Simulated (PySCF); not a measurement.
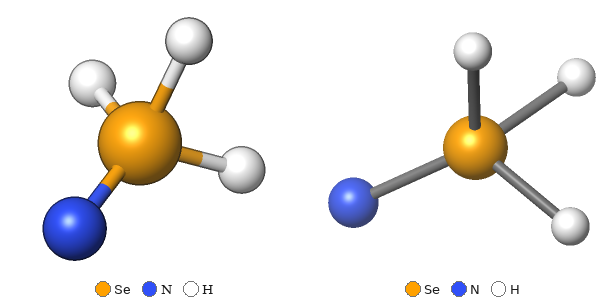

Both panels show the same species.

Computed geometry: PBE0/def2-TZVP optimisation.

Which formula does it have?

H3NSe, 5 atoms: 3 hydrogen, 1 nitrogen and 1 selenium.

How many atoms are distinct by symmetry?

3: 1 Se, 1 N, 3 H.

How many bonds of each kind are drawn?

3 Se–H, 1 N–Se. Sticks follow a distance rule.

Timing: the calculation behind this (5 atoms in its input) took 15 s of wall time on 4 threads (processor not recorded).
